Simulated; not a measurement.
# Screened interactions in MnBr2 (1T sheet), part 2 of 3

How strongly is the local Coulomb interaction screened in MnBr2 (1T sheet)?

Non-magnetic LDA, then constrained RPA, plane waves, PAW.

So far. Step 3 (Constrained RPA: Mn t2g, bands v3 to v1, 6×6×1 mesh …): On the Mn t2g shell, screening brings the on-site interaction from 17.0 eV down to U = 2.71 eV.

## 4. Constrained RPA: Mn d, bands v3 to c2, 6×6×1 mesh, medium accuracy

Level of this step: constrained RPA on LDA, plane waves, PAW.

Input file input.yaml:

```yaml
crystal:
  lattice:
    - [2.45827499, 0.0, -2.45827499]
    - [-2.45827499, 2.45827499, 0.0]
    - [17.33064614, 17.33064614, 17.33064614]
  atoms:
    - { symbol: Mn, position: [0.0, 0.0, 0.3182933598] }
    - { symbol: Br, position: [0.3333333333, 0.6666666667, 0.3625918707] }
    - { symbol: Br, position: [0.6666666667, 0.3333333333, 0.2739948488] }
  periodic: [true, true, false]
kpoints:
  mp_grid: { grid: [9, 9, 1] }
hamiltonian:
  xc: lda
scf:
  occupations: { method: gaussian, width: 0.08 }
  n_extra_bands: 19
  max_iter: 150
  lower_state_search: "off"
output:
  crpa:
    kmesh: [6, 6, 1]
    target_bands: [v3, c2]
    projections: [{ species: Mn, l: d, shell: 3 }]
  local_orbitals:
    kmesh: [12, 12, 1]
    orbitals: [{ species: Mn, l: d, shell: 3 }]
    window: { bands: [v3, c2] }
    seedname: lo
```

Launch:

```bash
$ dft run input.yaml --threads 8 --pin off --max-ram 14745MiB --backend cpu --events-out ev --progress --plain --runs-dir out
```

Numbers of over 12 decimals in the logs are rounded to 6 here.

Log:

```text
[...]
Crystal: 3 atoms, lattice volume = 314.193 Å³
Basis set: ecut = 420 eV, 6131 PW (Γ)
Bands: 34, of which v1, the nominal top of the filled ones, is band 15 counted from 1 (14 counted from 0)
Symmetry: 12 space group operations
[...]
k-points: 12 of 81
[...]
SCF iter   1: F=—  HF=-9229.295018 eV  |F-HF|=—  |Δ(HF+E_count)|=         —  Δρ=1.10e-2  dr2=9.51e-2  ethr=1.77e-3  ⟨swp⟩=11.7  Hψ=3366  notcnv=0  defer=102
[...]
SCF iter   9: F=-9229.268442 eV  HF=-9229.268442 eV  |F-HF|=1.13e-8  |Δ(HF+E_count)|=   6.97e-7  Δρ=7.23e-6  dr2=6.35e-8  ethr=3.45e-10  ⟨swp⟩=18.9  Hψ=3871  notcnv=0
SCF 1 converged in 9 iterations: F = -9229.268442 eV  dr2 = 6.35e-8
[...]
cRPA screening: q 1/36
cRPA screening: q 2/36
cRPA screening: q 8/36 (q-point 3)
cRPA screening: q 14/36 (q-point 4)
cRPA screening: q 17/36 (q-point 8)
cRPA screening: q 23/36 (q-point 9)
cRPA screening: q 35/36 (q-point 15)
SCF converged after 9 iterations
Free energy (F): -9229.268442 eV
[...]
Internal energy: -9229.223246 eV  (E = F + TS)
E sigma→0 (E₀):  -9229.245844 eV
Entropy (-TS):   -0.045195 eV (-15.065 meV/atom)
Fermi energy:    -4.379713 eV
[...]
--- Band table (eV; the first three rows and the last of 12) ---
  k-point 0: bands = [... 11 lower, -6.9166, -5.1906, -5.1906, -4.7411, -2.8608, -2.8608, -1.1418, -0.4415, ... 15 higher]
  k-point 1: bands = [... 11 lower, -7.2299, -5.1297, -4.9280, -4.5862, -3.3040, -2.9753, -0.7603, -0.2501, ... 15 higher]
  k-point 2: bands = [... 11 lower, -7.5766, -5.2231, -4.5740, -4.3767, -3.6399, -3.1230, -0.0731, 0.2453, ... 15 higher]
  k-point 11: bands = [... 11 lower, -8.7747, -4.9063, -4.3695, -4.3695, -3.3802, -3.3802, 1.3061, 2.3136, ... 15 higher]
  the weakly bound empty levels are not read free of the cell's end (no_gap_told)
[...]
χ-basis size per q: N_G = 1113..1152
[...]
Site 0, 3D, 5 of 5 d orbitals (Wannier functions 1, 2, 3, 4, 5; wannier90's mr 1, 2, 3, 4, 5):
      screened: U = 4.4080 eV, U' = 3.5359 eV, J = 0.4273 eV
      screened d-shell averages: U_bar = F0 = 3.7103 eV, J_bar = 0.6017 eV
      screened, to within: U = 9.5e-3 eV, U' = 9.5e-3 eV, J = 7.8e-4 eV
      screened d-shell averages, to within: U_bar = 8.3e-3 eV, J_bar = 1.1e-3 eV
      bare: V = 16.9665 eV, V' = 15.7826 eV, J = 0.5448 eV
      bare d-shell averages: V_bar = F0 = 16.0194 eV, J_bar = 0.7815 eV
[...]
```

Wall time 1.9 min (8 threads of Arm Neoverse V2, shared host); peak memory 2.7 GiB; 14 min of CPU time.

Numbers from this step:

| Quantity | Value |
| --- | --- |
| U | 4.408 eV |
| U prime (inter-orbital) | 3.536 eV |
| J | 0.4273 eV |
| bare V | 16.97 eV |
| bare J | 0.5448 eV |
| stated bound on U | 0.009463 eV |
| U over bare V | 0.2598 |
| electrons in the window | 5.000 |
| head of the constrained inverse dielectric matrix | 0.6865 |
| least eigenvalue of the projection's overlap | 0.5975 |
| target functions | 5 |
| bands in the sums | 34 |
| r.m.s. miss of the model bands | 6.78e-4 eV |
| width of the target bands | 2.615 eV |
| weight of the projected orbitals in the window | 0.8113 |

On the Mn d shell, screening brings the on-site interaction from 17.0 eV down to U = 4.41 eV.

Kanamori averages over each shell's functions. Crpa shells, by row:

| site | element | shell | orbitals | U (eV) | U' (eV) | J (eV) | bare V (eV) | bare V' (eV) | bare J (eV) | bound on U (eV) |
| --- | --- | --- | --- | --- | --- | --- | --- | --- | --- | --- |
| 1 | Mn | 3D | 5 | 4.408 | 3.536 | 0.4273 | 16.97 | 15.78 | 0.5448 | 0.009463 |

Density-density elements U_iijj, eV. U matrix, by row:

| orbital | Mn1 dz2 | Mn1 dxz | Mn1 dyz | Mn1 dx2-y2 | Mn1 dxy |
| --- | --- | --- | --- | --- | --- |
| Mn1 dz2 | 4.03 | 3.636 | 3.636 | 3.138 | 3.322 |
| Mn1 dxz | 3.636 | 4.66 | 3.678 | 3.427 | 3.678 |
| Mn1 dyz | 3.636 | 3.678 | 4.66 | 3.427 | 3.678 |
| Mn1 dx2-y2 | 3.138 | 3.427 | 3.427 | 4.03 | 3.741 |
| Mn1 dxy | 3.322 | 3.678 | 3.678 | 3.741 | 4.66 |

Exchange elements U_ijji, eV. J matrix, by row:

| orbital | Mn1 dz2 | Mn1 dxz | Mn1 dyz | Mn1 dx2-y2 | Mn1 dxy |
| --- | --- | --- | --- | --- | --- |
| Mn1 dz2 | - | 0.336 | 0.336 | 0.446 | 0.496 |
| Mn1 dxz | 0.336 | - | 0.497 | 0.443 | 0.497 |
| Mn1 dyz | 0.336 | 0.497 | - | 0.443 | 0.497 |
| Mn1 dx2-y2 | 0.446 | 0.443 | 0.443 | - | 0.282 |
| Mn1 dxy | 0.496 | 0.497 | 0.497 | 0.282 | - |

Projected local orbitals of the target window. Electronic bands along the path, in eV, zero at the Fermi level; # counts the bands kept:

| point | #1 | #2 | #3 | #4 | #5 |
| --- | --- | --- | --- | --- | --- |
| Γ | -0.81 | -0.81 | -0.36 | 1.52 | 1.52 |
| M | -1.09 | -0.10 | -0.02 | 1.40 | 1.52 |
| K | -0.53 | 0.01 | 0.01 | 1.00 | 1.00 |
| Γ | -0.81 | -0.81 | -0.36 | 1.52 | 1.52 |

The same for Kohn-Sham, solved directly:

| point | #1 | #2 | #3 | #4 | #5 |
| --- | --- | --- | --- | --- | --- |
| Γ | -0.81 | -0.81 | -0.36 | 1.52 | 1.52 |
| M | -1.09 | -0.10 | -0.02 | 1.40 | 1.52 |
| K | -0.53 | 0.01 | 0.01 | 1.00 | 1.00 |
| Γ | -0.81 | -0.81 | -0.36 | 1.52 | 1.52 |

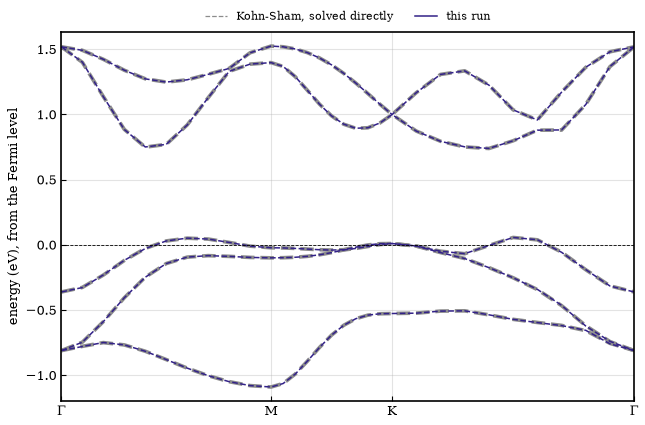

Electronic bands along the path; dashed: Kohn-Sham, solved directly.

Onsite levels, by row:

| orbital | level less Fermi level (eV) |
| --- | --- |
| Mn1 dz2 | 1.034 |
| Mn1 dxz | -0.2513 |
| Mn1 dyz | -0.2513 |
| Mn1 dx2-y2 | 1.034 |
| Mn1 dxy | -0.2513 |

Largest distinct elements between sites. Hoppings, by row:

| from | to | cell | distance (Å) | t (eV) |
| --- | --- | --- | --- | --- |
| Mn1 dz2 | Mn1 dxy | 0 -1 0 | 3.477 | 0.2043 |
| Mn1 dyz | Mn1 dyz | 1 1 0 | 3.477 | -0.182 |
| Mn1 dyz | Mn1 dx2-y2 | 1 1 0 | 3.477 | 0.1769 |
| Mn1 dx2-y2 | Mn1 dx2-y2 | 0 -2 0 | 6.953 | 0.1128 |
| Mn1 dz2 | Mn1 dyz | -1 -1 0 | 3.477 | -0.1021 |
| Mn1 dz2 | Mn1 dz2 | -2 0 0 | 6.953 | 0.0735 |
| Mn1 dz2 | Mn1 dx2-y2 | 2 2 0 | 6.953 | 0.0681 |
| Mn1 dxz | Mn1 dxz | -1 -1 0 | 3.477 | 0.0576 |
| Mn1 dxy | Mn1 dz2 | -2 -1 0 | 6.022 | 0.049 |
| Mn1 dxz | Mn1 dxy | 1 1 0 | 3.477 | 0.0459 |
| Mn1 dz2 | Mn1 dz2 | 0 -2 0 | 6.953 | -0.0444 |
| Mn1 dxy | Mn1 dxy | 0 -2 0 | 6.953 | -0.0424 |

## 5. Constrained RPA: Mn t2g + anion p, bands v9 to v1, 6×6×1 mesh, medium accuracy

input.yaml, the sections that differ from step 4:

```yaml
output:
  crpa:
    kmesh: [6, 6, 1]
    target_bands: [v9, v1]
    projections:
      - { species: Mn, l: d, shell: 3, orbitals: [dxz, dyz, dxy] }
      - { species: Br, l: p, shell: 4 }
  local_orbitals:
    kmesh: [12, 12, 1]
    orbitals:
      - { species: Mn, l: d, shell: 3, orbitals: [dxz, dyz, dxy] }
      - { species: Br, l: p, shell: 4 }
    window: { bands: [v9, v1] }
    seedname: lo
# crystal, kpoints, hamiltonian, scf: as in step 4
```

Log:

```text
[...]
Crystal: 3 atoms, lattice volume = 314.193 Å³
Basis set: ecut = 420 eV, 6131 PW (Γ)
Bands: 34, of which v1, the nominal top of the filled ones, is band 15 counted from 1 (14 counted from 0)
Symmetry: 12 space group operations
[...]
k-points: 12 of 81
[...]
SCF iter   1: F=—  HF=-9229.295018 eV  |F-HF|=—  |Δ(HF+E_count)|=         —  Δρ=1.10e-2  dr2=9.51e-2  ethr=1.77e-3  ⟨swp⟩=11.7  Hψ=3366  notcnv=0  defer=102
[...]
SCF iter   9: F=-9229.268442 eV  HF=-9229.268442 eV  |F-HF|=1.13e-8  |Δ(HF+E_count)|=   6.97e-7  Δρ=7.23e-6  dr2=6.35e-8  ethr=3.45e-10  ⟨swp⟩=18.9  Hψ=3871  notcnv=0
SCF 1 converged in 9 iterations: F = -9229.268442 eV  dr2 = 6.35e-8
[...]
cRPA screening: q 1/36
cRPA screening: q 2/36
cRPA screening: q 6/36 (q-point 3)
cRPA screening: q 10/36 (q-point 4)
cRPA screening: q 12/36 (q-point 8)
cRPA screening: q 14/36 (q-point 9)
cRPA screening: q 18/36 (q-point 10)
cRPA screening: q 22/36 (q-point 11)
cRPA screening: q 26/36 (q-point 12)
cRPA screening: q 28/36 (q-point 15)
cRPA screening: q 30/36 (q-point 16)
cRPA screening: q 34/36 (q-point 17)
cRPA screening: q 36/36 (q-point 22)
SCF converged after 9 iterations
Free energy (F): -9229.268442 eV
[...]
Internal energy: -9229.223246 eV  (E = F + TS)
E sigma→0 (E₀):  -9229.245844 eV
Entropy (-TS):   -0.045195 eV (-15.065 meV/atom)
Fermi energy:    -4.379713 eV
[...]
--- Band table (eV; the first three rows and the last of 12) ---
  k-point 0: bands = [... 11 lower, -6.9166, -5.1906, -5.1906, -4.7411, -2.8608, -2.8608, -1.1418, -0.4415, ... 15 higher]
  k-point 1: bands = [... 11 lower, -7.2299, -5.1297, -4.9280, -4.5862, -3.3040, -2.9753, -0.7603, -0.2501, ... 15 higher]
  k-point 2: bands = [... 11 lower, -7.5766, -5.2231, -4.5740, -4.3767, -3.6399, -3.1230, -0.0731, 0.2453, ... 15 higher]
  k-point 11: bands = [... 11 lower, -8.7747, -4.9063, -4.3695, -4.3695, -3.3802, -3.3802, 1.3061, 2.3136, ... 15 higher]
  the weakly bound empty levels are not read free of the cell's end (no_gap_told)
[...]
χ-basis size per q: N_G = 1113..1152
[...]
Each shell's averages of U are screened by what lies outside the whole window alone: parameters of one model of all the shells.
    Site 0, 3D, 3 of 5 d orbitals (Wannier functions 1, 2, 3; wannier90's mr 2, 3, 5):
      screened: U = 2.9570 eV, U' = 2.0266 eV, J = 0.4402 eV
      screened, to within: U = 4.1e-3 eV, U' = 4.1e-3 eV, J = 7.8e-4 eV
      bare: V = 18.6481 eV, V' = 17.3010 eV, J = 0.6627 eV
    Site 1, 4P, 3 of 3 p orbitals (Wannier functions 4, 5, 6; wannier90's mr 1, 2, 3):
      screened: U = 3.8664 eV, U' = 2.9507 eV, J = 0.3761 eV
      screened, to within: U = 7.4e-3 eV, U' = 7.4e-3 eV, J = 6.2e-4 eV
      bare: V = 11.9233 eV, V' = 10.3153 eV, J = 0.5991 eV
    Site 2, 4P, 3 of 3 p orbitals (Wannier functions 7, 8, 9; wannier90's mr 1, 2, 3):
      screened: U = 3.8664 eV, U' = 2.9507 eV, J = 0.3761 eV
      screened, to within: U = 7.4e-3 eV, U' = 7.4e-3 eV, J = 6.2e-4 eV
      bare: V = 11.9233 eV, V' = 10.3153 eV, J = 0.5991 eV
[...]
```

Elapsed: 4.2 min, on 8 threads; peak memory 2.9 GiB; 32 min of CPU time.

This step gave:

```
U                                                 : 2.957 eV
U prime (inter-orbital)                           : 2.027 eV
J                                                 : 0.4402 eV
bare V                                            : 18.65 eV
bare J                                            : 0.6627 eV
stated bound on U                                 : 0.004075 eV
U over bare V                                     : 0.1586
electrons in the window                           : 17.00
head of the constrained inverse dielectric matrix : 0.5467
least eigenvalue of the projection's overlap      : 0.5254
target functions                                  : 9
bands in the sums                                 : 30
r.m.s. miss of the model bands                    : 1.80e-4 eV
width of the target bands                         : 7.545 eV
weight of the projected orbitals in the window    : 0.9630
```

On the Mn t2g shell, screening brings the on-site interaction from 18.6 eV down to U = 2.96 eV.

Kanamori averages over each shell's functions. Crpa shells, by row:

| site | element | shell | orbitals | U (eV) | U' (eV) | J (eV) | bare V (eV) | bare V' (eV) | bare J (eV) | bound on U (eV) |
| --- | --- | --- | --- | --- | --- | --- | --- | --- | --- | --- |
| 1 | Mn | 3D | 3 | 2.957 | 2.027 | 0.4402 | 18.65 | 17.3 | 0.6627 | 0.004075 |
| 2 | Br | 4P | 3 | 3.866 | 2.951 | 0.3761 | 11.92 | 10.32 | 0.5991 | 0.007333 |
| 3 | Br | 4P | 3 | 3.866 | 2.951 | 0.3761 | 11.92 | 10.32 | 0.5991 | 0.007333 |

Density-density elements U_iijj, eV. U matrix, by row:

| orbital | Mn1 dxz | Mn1 dyz | Mn1 dxy | Br2 pz | Br2 px | Br2 py | Br3 pz | Br3 px | Br3 py |
| --- | --- | --- | --- | --- | --- | --- | --- | --- | --- |
| Mn1 dxz | 2.957 | 2.027 | 2.027 | 1.224 | 1.224 | 1.359 | 1.572 | 1.348 | 1.313 |
| Mn1 dyz | 2.027 | 2.957 | 2.027 | 1.348 | 1.313 | 1.572 | 1.572 | 1.313 | 1.348 |
| Mn1 dxy | 2.027 | 2.027 | 2.957 | 1.313 | 1.348 | 1.572 | 1.359 | 1.224 | 1.224 |
| Br2 pz | 1.224 | 1.348 | 1.313 | 3.866 | 2.951 | 2.951 | 1.233 | 1.171 | 1.268 |
| Br2 px | 1.224 | 1.313 | 1.348 | 2.951 | 3.866 | 2.951 | 1.171 | 1.116 | 1.171 |
| Br2 py | 1.359 | 1.572 | 1.572 | 2.951 | 2.951 | 3.866 | 1.268 | 1.171 | 1.233 |
| Br3 pz | 1.572 | 1.572 | 1.359 | 1.233 | 1.171 | 1.268 | 3.866 | 2.951 | 2.951 |
| Br3 px | 1.348 | 1.313 | 1.224 | 1.171 | 1.116 | 1.171 | 2.951 | 3.866 | 2.951 |
| Br3 py | 1.313 | 1.348 | 1.224 | 1.268 | 1.171 | 1.233 | 2.951 | 2.951 | 3.866 |

Exchange elements U_ijji, eV. J matrix, by row:

| orbital | Mn1 dxz | Mn1 dyz | Mn1 dxy | Br2 pz | Br2 px | Br2 py | Br3 pz | Br3 px | Br3 py |
| --- | --- | --- | --- | --- | --- | --- | --- | --- | --- |
| Mn1 dxz | - | 0.44 | 0.44 | 0.003 | 0.003 | 0.06 | 0.102 | 0.026 | 0.005 |
| Mn1 dyz | 0.44 | - | 0.44 | 0.026 | 0.005 | 0.102 | 0.102 | 0.005 | 0.026 |
| Mn1 dxy | 0.44 | 0.44 | - | 0.005 | 0.026 | 0.102 | 0.06 | 0.003 | 0.003 |
| Br2 pz | 0.003 | 0.026 | 0.005 | - | 0.376 | 0.376 | 0.008 | 0.003 | 0.017 |
| Br2 px | 0.003 | 0.005 | 0.026 | 0.376 | - | 0.376 | 0.003 | 0.001 | 0.003 |
| Br2 py | 0.06 | 0.102 | 0.102 | 0.376 | 0.376 | - | 0.017 | 0.003 | 0.008 |
| Br3 pz | 0.102 | 0.102 | 0.06 | 0.008 | 0.003 | 0.017 | - | 0.376 | 0.376 |
| Br3 px | 0.026 | 0.005 | 0.003 | 0.003 | 0.001 | 0.003 | 0.376 | - | 0.376 |
| Br3 py | 0.005 | 0.026 | 0.003 | 0.017 | 0.003 | 0.008 | 0.376 | 0.376 | - |

Projected local orbitals of the target window. Electronic bands along the path, in eV, zero at the Fermi level; # counts the bands kept:

| point | #6 | #7 | #8 | #9 |
| --- | --- | --- | --- | --- |
| Γ | -2.54 | -0.81 | -0.81 | -0.36 |
| M | -4.15 | -1.09 | -0.10 | -0.02 |
| K | -4.39 | -0.53 | 0.01 | 0.01 |
| Γ | -2.54 | -0.81 | -0.81 | -0.36 |

The same for Kohn-Sham, solved directly:

| point | #6 | #7 | #8 | #9 |
| --- | --- | --- | --- | --- |
| Γ | -2.54 | -0.81 | -0.81 | -0.36 |
| M | -4.15 | -1.09 | -0.10 | -0.02 |
| K | -4.39 | -0.53 | 0.01 | 0.01 |
| Γ | -2.54 | -0.81 | -0.81 | -0.36 |

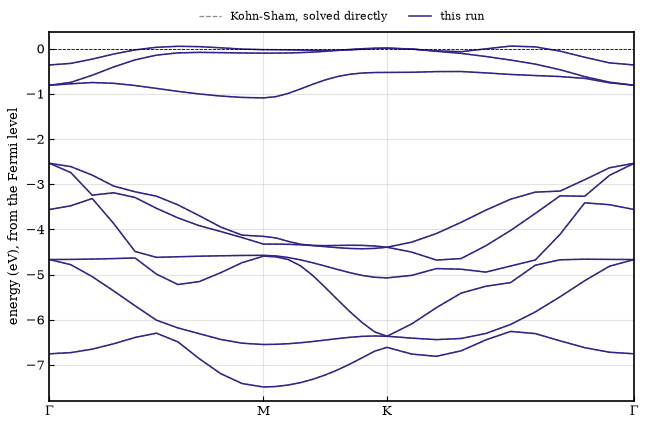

Electronic bands along the path; dashed: Kohn-Sham, solved directly.

(Continued in part 3 of 3.)

[Paths, hosts, dates, memory and timing lines, banners, echoed tables and standing remarks are left out of the program output.]

[Logs are printed without paths, hosts, clocks, repeated set-up lines and the standing remarks that a program may print on its own settings, such as how far it seeks lower states.]

[Runs of the session that timed out or met a known fault of the program may be left out.]

[Hosts, paths, dates, database ids (printed as entryN), source tags and the programs' standing remarks are cut or masked in the printed files.]
